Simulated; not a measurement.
## Nudged elastic band, with input and output: SiH₃Cl₂O

System: SiH₃Cl₂O, multiplicity 2.
Method: UKS BHLYP-D4/def2-SVP.

One setting was made poor on purpose. It belongs to a series of runs on one base structure; here: band between the two ends. Figures and captions count atoms from 1; the log counts them from 0 in places.

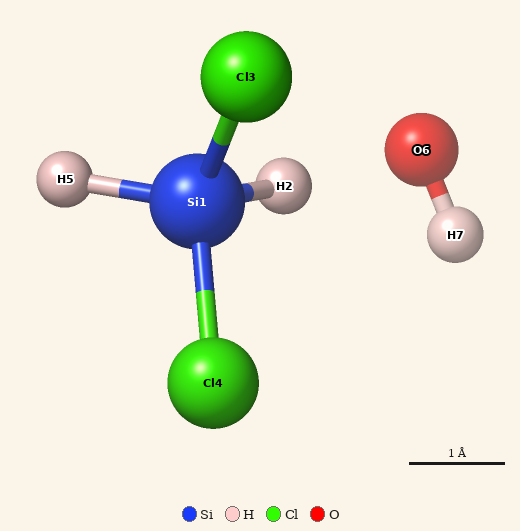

*The structure as given in the input (ball-and-stick view, seen at a tilt; atoms are numbered from 1 in the order of the input).*

The input
```yaml
crystal:
  periodic: [false, false, false]
  atoms:
    - { symbol: Si, position_ang: [0.034205, -0.020781, -0.235702] }
    - { symbol: H, position_ang: [0.024723, -0.218389, 1.217943] }
    - { symbol: Cl, position_ang: [1.969337, 0.262941, -0.862494] }
    - { symbol: Cl, position_ang: [-1.081586, 1.650306, -0.677562] }
    - { symbol: H, position_ang: [-0.532714, -1.160892, -0.969349] }
    - { symbol: O, position_ang: [-0.037327, -0.775733, 3.75938] }
    - { symbol: H, position_ang: [-0.573337, 0.008149, 3.950084] }
magnetization:
  spin_polarized: true
  initial_magnetization: 1
basis:
  gaussian: { orbitals: def2-SVP }
hamiltonian:
  xc: { name: BHLYP }
  dispersion: d4
neb:
  order_check: false
  images: 1
  f_tol: 0.05
  max_iterations: 60
  climbing: false
  final_atoms:
    - { symbol: Si, position_ang: [-0.45128521, 0.40233752, 0.03631538] }
    - { symbol: H, position_ang: [0.89497044, -0.76323799, 2.37937248] }
    - { symbol: Cl, position_ang: [1.63652618, 0.37452782, 0.04140367] }
    - { symbol: Cl, position_ang: [-1.02561238, 1.55979384, -1.59590227] }
    - { symbol: H, position_ang: [-0.92455547, -0.96983588, -0.22996179] }
    - { symbol: O, position_ang: [-0.06162353, -0.71520685, 2.40581833] }
    - { symbol: H, position_ang: [-0.26511903, -0.14277746, 3.14525422] }
  initial_path:
    images:
      - { positions_ang: [[0.034205, -0.020781, -0.235702], [0.024723, -0.218389, 1.217943], [1.969337, 0.262941, -0.862494], [-1.081586, 1.650306, -0.677562], [-0.532714, -1.160892, -0.969349], [-0.037327, -0.775733, 3.75938], [-0.573337, 0.008149, 3.950084]] }
      - { positions_ang: [[0.00103638, 0.00769895, 0.00038402], [-0.00418612, -0.00483735, 1.71033009], [2.00976557, 0.10308257, -0.70210401], [-1.07705905, 1.70415698, -0.69979364], [-0.63096107, -1.20977997, -0.49668738], [-0.00818699, -0.01444118, 3.02028878], [-0.48710773, -0.84027901, 3.34988215]] }
      - { positions_ang: [[-0.45128521, 0.40233752, 0.03631538], [0.89497044, -0.76323799, 2.37937248], [1.63652618, 0.37452782, 0.04140367], [-1.02561238, 1.55979384, -1.59590227], [-0.92455547, -0.96983588, -0.22996179], [-0.06162353, -0.71520685, 2.40581833], [-0.26511903, -0.14277746, 3.14525422]] }
```

Hardware: 2 threads of Arm Neoverse V1, 24 GiB of memory available, shared host.

Launch command:
```bash
dft run input.yaml --threads 2 --pin off --max-ram 3072MiB --backend cpu --events-out ev --progress --plain --runs-dir out
```

What the program printed
```
Engine: dft, aarch64-unknown-linux-gnu
Functional definition: BHLYP
  parameter a = 0.5
  exchange = (1 - a)*b88_x + a*exact_x
  correlation = lyp_c
824 factors; integrals over basis functions are off by at most 2.7e-4 eV
mean field evaluation 1: about -34991.6536 eV, gradient 4.2e1 eV
mean field evaluation 2: about -34699.7756 eV, gradient 1.1e2 eV
mean field evaluation 4: about -34994.9710 eV, gradient 2.9e1 eV
mean field evaluation 8: about -35005.9185 eV, gradient 1.4e0 eV
mean field evaluation 16: about -35005.9410 eV, gradient 3.0e-3 eV
mean field evaluation 32: about -35005.9410 eV, gradient 2.0e-7 eV
mean field -35005.94104239 eV, -1286.4446054289 hartree, gradient 8.0e-8 eV, S^2 0.752570; 2 other end points of the search recorded, 0 dependent functions left out
the calculation of the forces begins
reference -35005.94120492 eV, -1286.4446114016 hartree; 30, 29 occupied and 53, 54 virtual orbitals, 824 factors
828 factors; integrals over basis functions are off by at most 1.3e-3 eV
mean field -35007.05804267 eV, -1286.4856544319 hartree, gradient 8.3e-5 eV, S^2 0.752454; 0 other end points of the search recorded, 0 dependent functions left out
[... from here on the field's lines of each further geometry are left out, up to the last ...]
NEB iter   1: max|band force component| = 2.339e0 eV/Å  barrier→ = 0.4369 eV  barrier← = 1.6052 eV  Δτ_max = 0.1899 Å  (222 SCF iters)
NEB iter   2: max|band force component| = 2.336e0 eV/Å  barrier→ = 0.1958 eV  barrier← = 1.3641 eV  Δτ_max = 0.0757 Å  (39 SCF iters)
NEB iter   3: max|band force component| = 2.267e0 eV/Å  barrier→ = 0.0286 eV  barrier← = 1.1969 eV  Δτ_max = 0.0856 Å  (35 SCF iters)
NEB iter   4: max|band force component| = 1.927e0 eV/Å  barrier→ = 0.0000 eV  barrier← = 1.1683 eV  Δτ_max = 0.1856 Å  (32 SCF iters)
NEB iter   5: max|band force component| = 3.662e0 eV/Å  barrier→ = 0.0000 eV  barrier← = 1.1683 eV  Δτ_max = 0.0897 Å  (32 SCF iters)
NEB iter   6: max|band force component| = 1.183e0 eV/Å  barrier→ = 0.0000 eV  barrier← = 1.1683 eV  Δτ_max = 0.1803 Å  (30 SCF iters)
NEB iter   7: max|band force component| = 5.015e-1 eV/Å  barrier→ = 0.0000 eV  barrier← = 1.1683 eV  Δτ_max = 0.1947 Å  (30 SCF iters)
NEB iter   8: max|band force component| = 2.805e-1 eV/Å  barrier→ = 0.0000 eV  barrier← = 1.1683 eV  Δτ_max = 0.2000 Å  (31 SCF iters)
NEB iter   9: max|band force component| = 5.842e-1 eV/Å  barrier→ = 0.0000 eV  barrier← = 1.1683 eV  Δτ_max = 0.0981 Å  (32 SCF iters)
NEB iter  10: max|band force component| = 7.231e-1 eV/Å  barrier→ = 0.0000 eV  barrier← = 1.1683 eV  Δτ_max = 0.0503 Å  (29 SCF iters)
NEB iter  11: max|band force component| = 7.219e-1 eV/Å  barrier→ = 0.0000 eV  barrier← = 1.1683 eV  Δτ_max = 0.0252 Å  (27 SCF iters)
NEB iter  12: max|band force component| = 6.504e-1 eV/Å  barrier→ = 0.0000 eV  barrier← = 1.1683 eV  Δτ_max = 0.0252 Å  (26 SCF iters)
NEB iter  13: max|band force component| = 1.845e-1 eV/Å  barrier→ = 0.0000 eV  barrier← = 1.1683 eV  Δτ_max = 0.0501 Å  (27 SCF iters)
NEB iter  14: max|band force component| = 1.741e-1 eV/Å  barrier→ = 0.0000 eV  barrier← = 1.1683 eV  Δτ_max = 0.0500 Å  (30 SCF iters)
NEB iter  15: max|band force component| = 1.747e-1 eV/Å  barrier→ = 0.0000 eV  barrier← = 1.1683 eV  Δτ_max = 0.0463 Å  (30 SCF iters)
NEB iter  16: max|band force component| = 1.083e0 eV/Å  barrier→ = 0.0000 eV  barrier← = 1.1683 eV  Δτ_max = 0.0192 Å  (27 SCF iters)
NEB iter  17: max|band force component| = 3.020e-1 eV/Å  barrier→ = 0.0000 eV  barrier← = 1.1683 eV  Δτ_max = 0.0444 Å  (26 SCF iters)
NEB iter  18: max|band force component| = 1.108e-1 eV/Å  barrier→ = 0.0000 eV  barrier← = 1.1683 eV  Δτ_max = 0.0884 Å  (27 SCF iters)
NEB iter  19: max|band force component| = 1.727e-1 eV/Å  barrier→ = 0.0000 eV  barrier← = 1.1683 eV  Δτ_max = 0.0441 Å  (30 SCF iters)
NEB iter  20: max|band force component| = 8.945e-2 eV/Å  barrier→ = 0.0000 eV  barrier← = 1.1683 eV  Δτ_max = 0.0873 Å  (26 SCF iters)
NEB iter  21: max|band force component| = 5.498e-2 eV/Å  barrier→ = 0.0000 eV  barrier← = 1.1683 eV  Δτ_max = 0.0912 Å  (29 SCF iters)
NEB iter  22: max|band force component| = 6.480e-2 eV/Å  barrier→ = 0.0000 eV  barrier← = 1.1683 eV  Δτ_max = 0.0909 Å  (29 SCF iters)
NEB iter  23: max|band force component| = 6.511e-2 eV/Å  barrier→ = 0.0000 eV  barrier← = 1.1683 eV  Δτ_max = 0.0904 Å  (28 SCF iters)
NEB iter  24: max|band force component| = 5.002e-2 eV/Å  barrier→ = 0.0000 eV  barrier← = 1.1683 eV  Δτ_max = 0.0116 Å  (29 SCF iters)
NEB iter  25: max|band force component| = 5.011e-2 eV/Å  barrier→ = 0.0000 eV  barrier← = 1.1683 eV  Δτ_max = 0.0058 Å  (26 SCF iters)
the calculation of the forces begins
reference -35006.84953813 eV, -1286.4779920314 hartree; 30, 29 occupied and 53, 54 virtual orbitals, 826 factors
826 factors; integrals over basis functions are off by at most 9.8e-4 eV
mean field evaluation 256: about -35006.8494 eV, gradient 6.1e-5 eV
mean field -35006.84937960 eV, -1286.4779862055 hartree, gradient 1.8e-5 eV, S^2 0.752739; 1 other end points of the search recorded, 0 dependent functions left out
the calculation of the forces begins
reference -35006.84953813 eV, -1286.4779920314 hartree; 30, 29 occupied and 53, 54 virtual orbitals, 826 factors
NEB iter  26: max|band force component| = 1.449e-2 eV/Å  barrier→ = 0.0000 eV  barrier← = 1.1683 eV  Δτ_max = 0.0000 Å  (54 SCF iters)
```

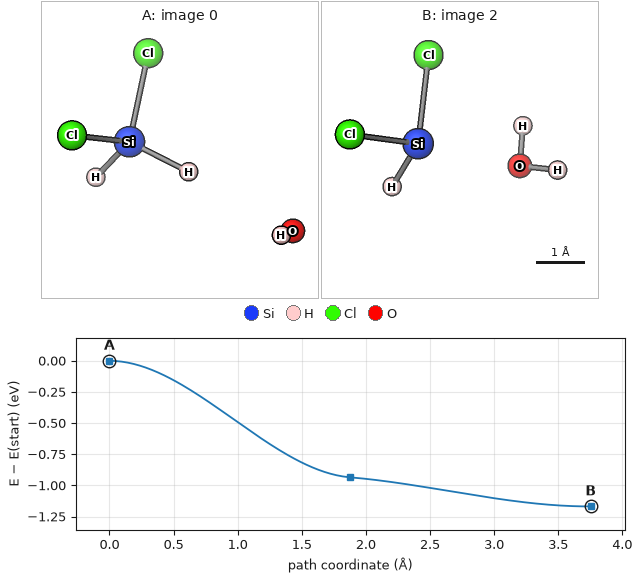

*Images of the last band (counted from 0; ball-and-stick, seen at a tilt) above the energy along the path; the line is a cubic interpolation that uses the forces.*

No image lies above both ends; the end is 1.168 eV below the start. The path is 3.75 Å long. The band converged in 26 iterations.

```
Total energy: -35006.12818553 eV, -1286.4514828123 hartree
Atom 0 at     0.034205    -0.020781    -0.235702 Å, force     0.000193    -0.005085    -0.003708 eV/Å
Atom 1 at     0.024723    -0.218389     1.217943 Å, force     0.001747     0.005062     0.002293 eV/Å
Atom 2 at     1.969337     0.262941    -0.862494 Å, force    -0.002654     0.001604     0.002606 eV/Å
Atom 3 at    -1.081586     1.650306    -0.677562 Å, force    -0.000386    -0.002649     0.004099 eV/Å
Atom 4 at    -0.532714    -1.160892    -0.969349 Å, force     0.001334     0.000150    -0.004984 eV/Å
Atom 5 at    -0.037327    -0.775733     3.759380 Å, force    -0.022643     0.016996     0.006118 eV/Å
Atom 6 at    -0.573337     0.008149     3.950084 Å, force     0.022409    -0.016078    -0.006423 eV/Å
Dipole moment:    -0.296717     0.017942     0.283176 e Å
this run last wrote the band of iteration 26 to [file]
```

The last band as extended XYZ (Å, eV, eV/Å)
```
7
Properties=species:S:1:pos:R:3:forces:R:3 image=0 energy=-35006.12802
Si    0.0342   -0.0208   -0.2357    0.0002  -0.0051  -0.0037
H     0.0247   -0.2184    1.2179    0.0017   0.0051   0.0023
Cl    1.9693    0.2629   -0.8625   -0.0027   0.0016   0.0026
Cl   -1.0816    1.6503   -0.6776   -0.0004  -0.0026   0.0041
H    -0.5327   -1.1609   -0.9693    0.0013   0.0001  -0.0050
O    -0.0373   -0.7757    3.7594   -0.0226   0.0170   0.0061
H    -0.5733    0.0081    3.9501    0.0224  -0.0161  -0.0064
7
Properties=species:S:1:pos:R:3:forces:R:3 image=1 energy=-35007.06301
Si    0.0009    0.0712   -0.2132    0.0036   0.0123   0.0002
H     0.4806    0.0101    2.6357    0.0357   0.0034   0.1178
Cl    1.9214    0.2972   -0.9443   -0.0085  -0.0057  -0.0166
Cl   -1.2163    1.5597   -0.9692   -0.0093   0.0012  -0.0133
H    -0.5201   -1.2298   -0.6847   -0.0062  -0.0089   0.0255
O    -0.1124   -0.6937    2.8931   -0.0125   0.0080  -0.0690
H    -0.7507   -0.2692    3.4649   -0.0028  -0.0103  -0.0447
7
Properties=species:S:1:pos:R:3:forces:R:3 image=2 energy=-35007.29632
Si   -0.4513    0.4023    0.0363   -0.0044   0.0060   0.0148
H     0.8950   -0.7632    2.3794   -0.0264   0.0053   0.0061
Cl    1.6365    0.3745    0.0414    0.0012  -0.0009  -0.0042
Cl   -1.0256    1.5598   -1.5959    0.0014  -0.0055  -0.0038
H    -0.9246   -0.9698   -0.2300    0.0013   0.0021  -0.0091
O    -0.0616   -0.7152    2.4058    0.0123   0.0136   0.0246
H    -0.2651   -0.1428    3.1453    0.0146  -0.0206  -0.0285
```

Key numbers

- outcome: converged
- highest image above the start: 0.000 eV
- highest image above the end: 1.168 eV
- wall time: 77 s (CPU time 2.5 min)
- peak memory: 0.27 GiB

Remarks

A deliberately poor setting: few images. Whether the highest image is a saddle point, and of what order, was not checked.
